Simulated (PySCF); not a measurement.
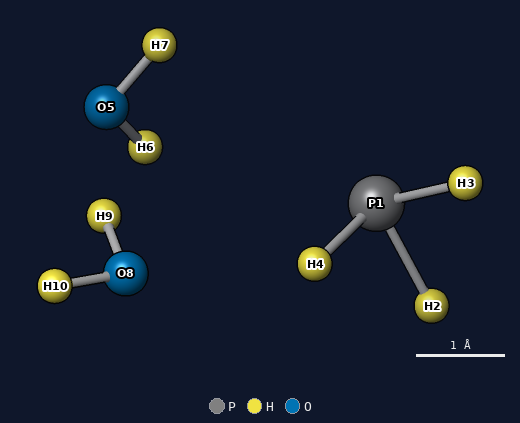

Fig. 1: The input geometry (ball-and-stick view, seen at a tilt; atoms are numbered from 1 in the order of the input). Bond lengths as drawn: H–O 0.97 to 0.99 Å and H–P 1.36 to 1.42 Å.

Geometry relaxation of PH7O2

System: PH7O2.
Method: PBE0-D3(BJ)/def2-SVPD geometry optimisation, gas phase (PySCF 2.14.0).

**The input**
```
{"job": {"xc": "PBE0", "basis": "def2-SVPD", "d3": "d3bj", "grid": 2, "kind": "geom", "shake": 0.01}, "charge": 0, "multiplicity": 1, "parts": [{"atoms": "0-3", "charge": 0, "multiplicity": 1}, {"atoms": "4-6", "charge": 0, "multiplicity": 1}, {"atoms": "7-9", "charge": 0, "multiplicity": 1}]}
P      0.164433    -0.018402     0.450997
H     -0.379030     1.067479    -0.277288
H      1.294555    -0.000604    -0.305343
H     -0.428753    -0.929180    -0.361537
O     -1.274552    -2.096211     2.592049
H     -1.554597    -1.165207     2.586475
H     -0.305090    -2.083957     2.686164
O     -1.676642    -2.799513    -0.087793
H     -1.647772    -2.676039     0.899013
H     -2.120533    -3.653453    -0.219714
```

The first line tells a small driver script what to run in PySCF; the rest is the geometry in Å.

Run on 1 CPU thread, shared host.

Launch command:
```bash
OMP_NUM_THREADS=1 python <driver script> task.json out
```

**What the program printed**
```
step   0  E = -495.50160835  max force = 0.030035
step   1  E = -495.50802013  max force = 0.005100
step   2  E = -495.50816759  max force = 0.000810
step   3  E = -495.50821534  max force = 0.001027
step   4  E = -495.50830538  max force = 0.002121
step   5  E = -495.50840160  max force = 0.002279
step   6  E = -495.50853406  max force = 0.001347
step   7  E = -495.50880359  max force = 0.001417
step   8  E = -495.50897543  max force = 0.002238
step   9  E = -495.50951619  max force = 0.003927
step  10  E = -495.50977440  max force = 0.011060
step  11  E = -495.51033890  max force = 0.003565
step  12  E = -495.51048525  max force = 0.001031
step  13  E = -495.51062878  max force = 0.000630
step  14  E = -495.51069118  max force = 0.000795
step  15  E = -495.51080455  max force = 0.001010
step  16  E = -495.51087635  max force = 0.000599
step  17  E = -495.51091491  max force = 0.000287
step  18  E = -495.51092959  max force = 0.000343
optimisation converged
```

**Trajectory as extended XYZ (Å, eV, eV/Å), 19 frames, from step=0 to step=18**
```
10
Properties=species:S:1:pos:R:3:forces:R:3 step=0 energy=-13483.28554
P     0.1644   -0.0184    0.4510   -0.4845   1.0610   1.4979
H    -0.3790    1.0675   -0.2773   -0.1488   0.3056   0.0404
H     1.2946   -0.0006   -0.3053    1.5445   0.0316  -0.7414
H    -0.4288   -0.9292   -0.3615   -0.7978  -1.2156  -0.8689
O    -1.2746   -2.0962    2.5920    0.2155   0.2015   0.1601
H    -1.5546   -1.1652    2.5865    0.3623  -0.4421   0.0289
H    -0.3051   -2.0840    2.6862   -0.6404   0.1938  -0.0813
O    -1.6766   -2.7995   -0.0878   -0.3589  -0.5821   0.8469
H    -1.6478   -2.6760    0.8990    0.0442  -0.1019  -0.9373
H    -2.1205   -3.6534   -0.2197    0.2640   0.5482   0.0547
10
Properties=species:S:1:pos:R:3:forces:R:3 step=1 energy=-13483.46001
P     0.2074    0.0887    0.4188   -0.0406   0.0726  -0.2315
H    -0.3480    1.2015   -0.2928    0.0564  -0.0759   0.0993
H     1.4207    0.0984   -0.3352   -0.0106   0.0176   0.0681
H    -0.4194   -0.8857   -0.4151    0.0142   0.0248   0.0422
O    -1.2970   -2.1245    2.6256   -0.0560  -0.0678   0.0237
H    -1.5420   -1.1949    2.6167   -0.0516   0.0826  -0.0154
H    -0.3385   -2.0998    2.6854    0.1223  -0.0255   0.0129
O    -1.7167   -2.8918   -0.0747    0.0647   0.0692  -0.2623
H    -1.6361   -2.7438    0.8772   -0.0179   0.0248   0.2602
H    -2.2060   -3.7071   -0.1759   -0.0810  -0.1223   0.0028
10
Properties=species:S:1:pos:R:3:forces:R:3 step=2 energy=-13483.46402
P     0.2069    0.0947    0.4061   -0.0049  -0.0065  -0.0416
H    -0.3421    1.2106   -0.2922    0.0078   0.0109   0.0084
H     1.4291    0.1094   -0.3297   -0.0017   0.0099   0.0237
H    -0.4171   -0.8795   -0.4266    0.0115   0.0156  -0.0080
O    -1.2925   -2.1269    2.6322   -0.0007   0.0019   0.0144
H    -1.5440   -1.1971    2.6152    0.0151  -0.0140  -0.0090
H    -0.3319   -2.1018    2.6934   -0.0097   0.0037  -0.0031
O    -1.7211   -2.8976   -0.0768    0.0109   0.0029   0.0067
H    -1.6485   -2.7467    0.8809   -0.0156  -0.0162  -0.0031
H    -2.2103   -3.7160   -0.1770   -0.0128  -0.0080   0.0117
10
Properties=species:S:1:pos:R:3:forces:R:3 step=3 energy=-13483.46532
P     0.2050    0.0995    0.3969   -0.0022  -0.0192   0.0315
H    -0.3363    1.2221   -0.2934   -0.0032   0.0256  -0.0176
H     1.4358    0.1202   -0.3225    0.0072   0.0074   0.0034
H    -0.4116   -0.8698   -0.4450    0.0049   0.0080  -0.0300
O    -1.2913   -2.1296    2.6357    0.0080   0.0073   0.0154
H    -1.5412   -1.1995    2.6124    0.0130  -0.0123  -0.0104
H    -0.3305   -2.1047    2.6969   -0.0187  -0.0019  -0.0075
O    -1.7249   -2.9038   -0.0730   -0.0097  -0.0229   0.0528
H    -1.6567   -2.7546    0.8861   -0.0014  -0.0083  -0.0404
H    -2.2159   -3.7217   -0.1741    0.0022   0.0161   0.0028
10
Properties=species:S:1:pos:R:3:forces:R:3 step=4 energy=-13483.46777
P     0.1968    0.1104    0.3769   -0.0081  -0.0226   0.1091
H    -0.3212    1.2522   -0.2977   -0.0123   0.0304  -0.0391
H     1.4503    0.1482   -0.2993    0.0180   0.0012  -0.0180
H    -0.3952   -0.8396   -0.5013   -0.0041  -0.0039  -0.0538
O    -1.2900   -2.1353    2.6447    0.0176   0.0123   0.0138
H    -1.5311   -1.2035    2.6026    0.0113  -0.0066  -0.0143
H    -0.3288   -2.1170    2.7034   -0.0266  -0.0098  -0.0105
O    -1.7351   -2.9221   -0.0605   -0.0283  -0.0434   0.0832
H    -1.6703   -2.7742    0.8994    0.0138   0.0014  -0.0684
H    -2.2335   -3.7361   -0.1625    0.0189   0.0408  -0.0019
10
Properties=species:S:1:pos:R:3:forces:R:3 step=5 energy=-13483.47039
P     0.1804    0.1223    0.3541   -0.0175  -0.0197   0.1172
H    -0.3033    1.2893   -0.3033   -0.0132   0.0223  -0.0381
H     1.4637    0.1814   -0.2622    0.0172  -0.0047  -0.0184
H    -0.3721   -0.7957   -0.5813   -0.0060  -0.0072  -0.0518
O    -1.2897   -2.1409    2.6549    0.0177   0.0112   0.0104
H    -1.5120   -1.2062    2.5837    0.0121   0.0028  -0.0203
H    -0.3282   -2.1392    2.7108   -0.0227  -0.0157  -0.0072
O    -1.7477   -2.9464   -0.0428   -0.0264  -0.0377   0.0669
H    -1.6812   -2.7969    0.9164    0.0183   0.0092  -0.0571
H    -2.2584   -3.7531   -0.1425    0.0204   0.0394  -0.0016
10
Properties=species:S:1:pos:R:3:forces:R:3 step=6 energy=-13483.47400
P     0.1456    0.1375    0.3205   -0.0225  -0.0074   0.0693
H    -0.2809    1.3425   -0.3106   -0.0096   0.0028  -0.0193
H     1.4725    0.2232   -0.1947    0.0034  -0.0112  -0.0013
H    -0.3336   -0.7231   -0.7060   -0.0051  -0.0054  -0.0272
O    -1.2898   -2.1451    2.6672    0.0109   0.0060   0.0038
H    -1.4699   -1.2068    2.5421    0.0175   0.0187  -0.0313
H    -0.3296   -2.1826    2.7252   -0.0091  -0.0229   0.0050
O    -1.7658   -2.9828   -0.0154   -0.0087  -0.0151   0.0173
H    -1.6911   -2.8260    0.9411    0.0121   0.0140  -0.0177
H    -2.2972   -3.7767   -0.1060    0.0110   0.0204   0.0015
10
Properties=species:S:1:pos:R:3:forces:R:3 step=7 energy=-13483.48133
P     0.0459    0.1757    0.2190    0.0168   0.0390   0.0051
H    -0.2386    1.4674   -0.3200   -0.0164  -0.0419   0.0164
H     1.4504    0.2968   -0.0130   -0.0368  -0.0267   0.0196
H    -0.2102   -0.5206   -0.9959   -0.0173  -0.0111   0.0159
O    -1.2864   -2.1394    2.6868    0.0161   0.0031  -0.0180
H    -1.3323   -1.2169    2.4095    0.0161   0.0647  -0.0676
H    -0.3424   -2.2978    2.7798    0.0175  -0.0463   0.0422
O    -1.8098   -3.0718    0.0521    0.0272   0.0084  -0.0729
H    -1.7137   -2.8925    1.0010   -0.0092   0.0276   0.0573
H    -2.3919   -3.8310   -0.0106   -0.0141  -0.0168   0.0020
10
Properties=species:S:1:pos:R:3:forces:R:3 step=8 energy=-13483.48601
P    -0.0182    0.1961    0.1597    0.0622   0.0656  -0.0395
H    -0.2285    1.5287   -0.3139   -0.0230  -0.0626   0.0441
H     1.4052    0.3147    0.0955   -0.0507  -0.0246   0.0235
H    -0.1283   -0.3962   -1.1314   -0.0386  -0.0277   0.0502
O    -1.2768   -2.1171    2.6801    0.0175   0.0079  -0.0323
H    -1.2204   -1.2300    2.3031    0.0220   0.0677  -0.0755
H    -0.3593   -2.3625    2.8285    0.0177  -0.0349   0.0546
O    -1.8345   -3.1224    0.0892    0.0460   0.0104  -0.1151
H    -1.7286   -2.9247    1.0326   -0.0205   0.0348   0.0878
H    -2.4439   -3.8607    0.0451   -0.0325  -0.0367   0.0023
10
Properties=species:S:1:pos:R:3:forces:R:3 step=9 energy=-13483.50072
P    -0.0684    0.1858    0.1765    0.1009   0.0800  -0.2019
H    -0.2523    1.5267   -0.2873   -0.0210  -0.0662   0.0982
H     1.3571    0.2903    0.1610   -0.0437  -0.0041   0.0469
H    -0.1270   -0.3711   -1.1368   -0.0697  -0.0513   0.1233
O    -1.2592   -2.0700    2.6368   -0.0215  -0.0137  -0.0094
H    -1.0990   -1.2250    2.1931    0.0593   0.0362  -0.0472
H    -0.3855   -2.3927    2.8748    0.0068   0.0227   0.0290
O    -1.8394   -3.1375    0.0951    0.0646   0.0224  -0.1473
H    -1.7327   -2.9144    1.0327   -0.0219   0.0306   0.1029
H    -2.4570   -3.8689    0.0685   -0.0539  -0.0565   0.0056
10
Properties=species:S:1:pos:R:3:forces:R:3 step=10 energy=-13483.50775
P    -0.1043    0.1094    0.3416    0.1315   0.1398  -0.5687
H    -0.3453    1.4066   -0.2085   -0.0023  -0.0349   0.1470
H     1.3101    0.1914    0.1686   -0.0110   0.0242   0.0762
H    -0.3052   -0.5538   -0.9098   -0.0585  -0.0323   0.2143
O    -1.2259   -1.9694    2.5273   -0.1605  -0.1798   0.1324
H    -0.9221   -1.1705    2.0653    0.0845   0.0258   0.0576
H    -0.4443   -2.3681    2.9193    0.0180   0.0743  -0.0155
O    -1.8043   -3.0867    0.0343    0.0682   0.0557  -0.1380
H    -1.7112   -2.8191    0.9637   -0.0100  -0.0166   0.0761
H    -2.3995   -3.8363    0.0322   -0.0600  -0.0563   0.0187
10
Properties=species:S:1:pos:R:3:forces:R:3 step=11 energy=-13483.52311
P    -0.0432    0.1350    0.3030    0.0008   0.0122  -0.1833
H    -0.3168    1.4221   -0.2486    0.0096  -0.0151   0.0464
H     1.3641    0.2232    0.0869   -0.0128   0.0136   0.0312
H    -0.2983   -0.5697   -0.9105   -0.0222  -0.0019   0.0983
O    -1.2554   -2.0300    2.5913   -0.0933   0.0044  -0.0004
H    -1.0671   -1.1684    2.1864    0.1029  -0.0506   0.0186
H    -0.4026   -2.3601    2.8875    0.0073   0.0400   0.0083
O    -1.7996   -3.0720    0.0272    0.0463   0.0436  -0.0584
H    -1.7083   -2.8336    0.9652   -0.0090  -0.0217   0.0275
H    -2.3872   -3.8286    0.0052   -0.0296  -0.0246   0.0119
10
Properties=species:S:1:pos:R:3:forces:R:3 step=12 energy=-13483.52709
P    -0.0758    0.1517    0.2623    0.0326  -0.0117   0.0004
H    -0.3126    1.4632   -0.2430   -0.0096  -0.0180   0.0041
H     1.3425    0.2412    0.1400   -0.0197   0.0022  -0.0220
H    -0.2724   -0.5172   -0.9783   -0.0081   0.0116   0.0246
O    -1.2519   -2.0110    2.5883    0.0099   0.0105  -0.0265
H    -0.9748   -1.1970    2.1371   -0.0193   0.0299  -0.0193
H    -0.4359   -2.3828    2.9331    0.0120  -0.0344   0.0530
O    -1.8099   -3.0997    0.0395    0.0356   0.0128  -0.0238
H    -1.7131   -2.8565    0.9758   -0.0175   0.0052   0.0109
H    -2.4165   -3.8421    0.0265   -0.0158  -0.0081  -0.0014
10
Properties=species:S:1:pos:R:3:forces:R:3 step=13 energy=-13483.53100
P    -0.0600    0.1326    0.3064    0.0097  -0.0040   0.0255
H    -0.3384    1.4201   -0.2341   -0.0066   0.0026  -0.0125
H     1.3463    0.2167    0.0920   -0.0023   0.0027  -0.0239
H    -0.3396   -0.5936   -0.8831   -0.0015   0.0060  -0.0145
O    -1.2543   -1.9999    2.5774    0.0110  -0.0055  -0.0044
H    -0.9674   -1.1766    2.1481   -0.0030   0.0039   0.0024
H    -0.4480   -2.3737    2.9437   -0.0158  -0.0170   0.0324
O    -1.7896   -3.0686    0.0116    0.0124   0.0000   0.0053
H    -1.7024   -2.8277    0.9500   -0.0027   0.0021  -0.0003
H    -2.3853   -3.8202   -0.0057   -0.0012   0.0092  -0.0100
10
Properties=species:S:1:pos:R:3:forces:R:3 step=14 energy=-13483.53269
P    -0.0505    0.1260    0.3207   -0.0036  -0.0038   0.0409
H    -0.3540    1.4012   -0.2341   -0.0043   0.0103  -0.0168
H     1.3463    0.2076    0.0550    0.0094   0.0050  -0.0262
H    -0.3733   -0.6261   -0.8405   -0.0004   0.0004  -0.0322
O    -1.2580   -1.9957    2.5768    0.0188  -0.0028  -0.0029
H    -0.9525   -1.1736    2.1571   -0.0035  -0.0129   0.0157
H    -0.4661   -2.3774    2.9663   -0.0268  -0.0079   0.0207
O    -1.7755   -3.0504   -0.0017   -0.0018  -0.0110   0.0226
H    -1.6965   -2.8152    0.9392    0.0043   0.0027  -0.0085
H    -2.3687   -3.8040   -0.0275    0.0078   0.0200  -0.0134
10
Properties=species:S:1:pos:R:3:forces:R:3 step=15 energy=-13483.53578
P    -0.0293    0.1171    0.3320   -0.0223  -0.0094   0.0519
H    -0.3844    1.3708   -0.2401   -0.0013   0.0174  -0.0142
H     1.3433    0.1976   -0.0351    0.0246   0.0072  -0.0258
H    -0.4301   -0.6744   -0.7769    0.0004  -0.0056  -0.0452
O    -1.2684   -1.9925    2.5841    0.0276   0.0045  -0.0039
H    -0.9142   -1.1796    2.1844   -0.0068  -0.0327   0.0280
H    -0.5175   -2.3959    3.0295   -0.0332   0.0083  -0.0003
O    -1.7439   -3.0132   -0.0221   -0.0204  -0.0255   0.0428
H    -1.6844   -2.7959    0.9246    0.0136   0.0050  -0.0208
H    -2.3370   -3.7660   -0.0744    0.0178   0.0309  -0.0126
10
Properties=species:S:1:pos:R:3:forces:R:3 step=16 energy=-13483.53773
P    -0.0190    0.1132    0.3225   -0.0197  -0.0127   0.0282
H    -0.4009    1.3621   -0.2444   -0.0007   0.0116   0.0003
H     1.3392    0.2016   -0.0943    0.0214   0.0060  -0.0166
H    -0.4521   -0.6833   -0.7714    0.0010  -0.0044  -0.0308
O    -1.2753   -1.9934    2.5931    0.0182   0.0019  -0.0063
H    -0.8782   -1.1965    2.2026   -0.0087  -0.0246   0.0219
H    -0.5632   -2.4151    3.0827   -0.0202   0.0144  -0.0069
O    -1.7242   -2.9945   -0.0261   -0.0163  -0.0210   0.0301
H    -1.6772   -2.7900    0.9240    0.0125   0.0055  -0.0158
H    -2.3232   -3.7405   -0.0995    0.0125   0.0232  -0.0040
10
Properties=species:S:1:pos:R:3:forces:R:3 step=17 energy=-13483.53878
P    -0.0168    0.1096    0.3043   -0.0050  -0.0096  -0.0079
H    -0.4049    1.3666   -0.2427   -0.0017  -0.0009   0.0148
H     1.3392    0.2132   -0.1199    0.0068   0.0021  -0.0035
H    -0.4492   -0.6679   -0.8045    0.0010  -0.0002  -0.0066
O    -1.2797   -1.9974    2.6001   -0.0008  -0.0063  -0.0055
H    -0.8584   -1.2138    2.2099   -0.0031  -0.0013   0.0061
H    -0.5908   -2.4272    3.1144   -0.0027   0.0111  -0.0021
O    -1.7163   -2.9917   -0.0195    0.0014  -0.0057   0.0018
H    -1.6727   -2.7921    0.9313    0.0041   0.0028  -0.0023
H    -2.3241   -3.7289   -0.1029    0.0002   0.0080   0.0053
10
Properties=species:S:1:pos:R:3:forces:R:3 step=18 energy=-13483.53918
P    -0.0160    0.1035    0.2929    0.0048  -0.0050  -0.0176
H    -0.4060    1.3684   -0.2352   -0.0026  -0.0071   0.0166
H     1.3407    0.2192   -0.1279   -0.0034  -0.0009   0.0021
H    -0.4432   -0.6568   -0.8301    0.0009   0.0024   0.0032
O    -1.2826   -2.0001    2.6027   -0.0086  -0.0065  -0.0034
H    -0.8555   -1.2207    2.2113    0.0009   0.0099  -0.0048
H    -0.5997   -2.4294    3.1249    0.0050   0.0049   0.0034
O    -1.7136   -2.9927   -0.0149    0.0119   0.0027  -0.0118
H    -1.6683   -2.7932    0.9358   -0.0013   0.0013   0.0056
H    -2.3277   -3.7245   -0.0985   -0.0076  -0.0016   0.0067
```

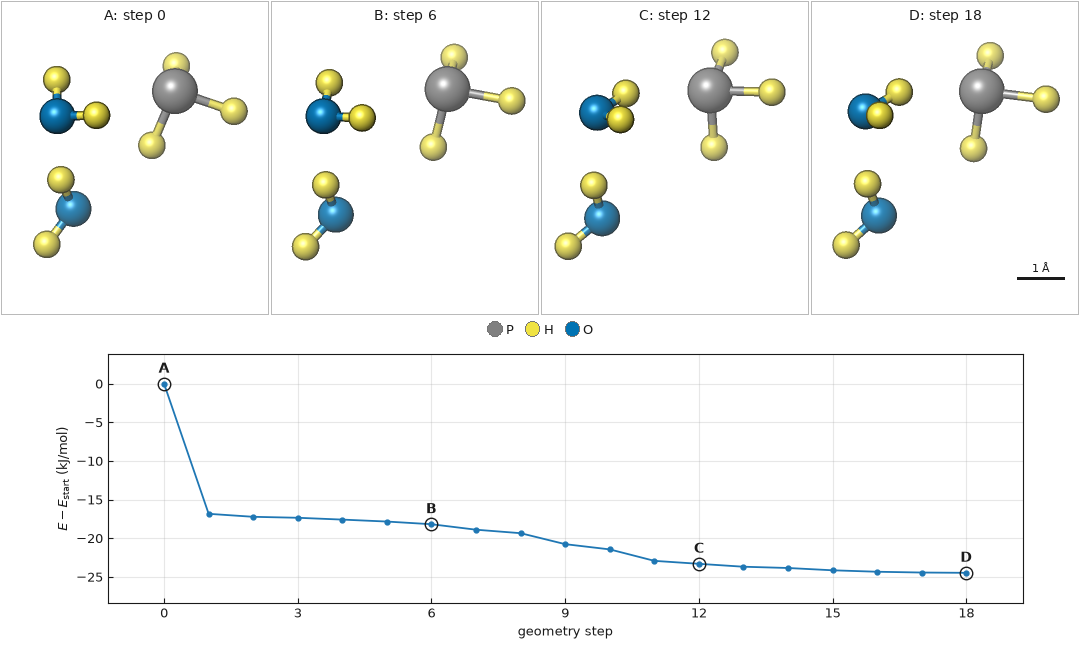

Fig. 2: Frames of the relaxation (ball-and-stick view, seen at a tilt) above the curves, on which the letters mark them (steps are counted from 0).

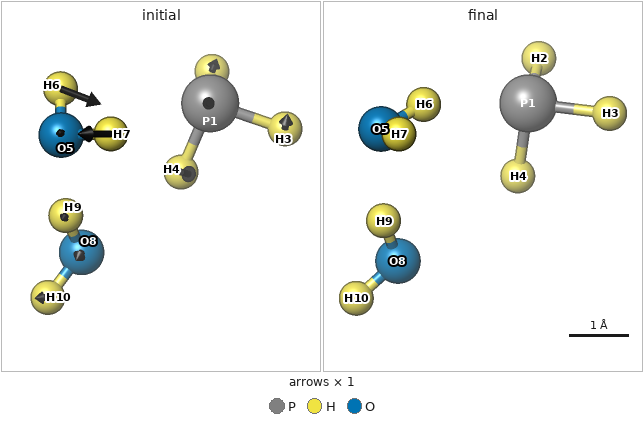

Fig. 3: Before (left) and after (right) the relaxation, at one scale (ball-and-stick view, seen at a tilt). The black arrows give the displacements, at true length. The largest move after the best rigid fit is that of H6, 0.75 Å. By element the largest moves are H 0.75 Å, O 0.24 Å, P 0.23 Å. Among the contacts that change: P1–H3 1.360 → 1.425 Å, P1–H4 1.357 → 1.422 Å, O8–H9 0.995 → 0.972 Å, O5–H7 0.974 → 0.961 Å. Among the angles that change: H2–P1–H4 92.2° → 95.7°, H2–P1–H3 91.3° → 94.5°. The energy falls by 24.5 kJ/mol in 18 geometry steps. The largest force component goes from 1.5 to 0.018 eV/Å. (Atoms are counted from 1 in the order of the input.)

**Key numbers**

```tsv
quantity	value
outcome	converged
total energy	−495.510930 hartree
dipole moment	1.51 D
point group	C1
wall time	77 s
peak memory	0.56 GiB
```

Hardware: one thread of Arm Neoverse V2. The machine was shared with other jobs.
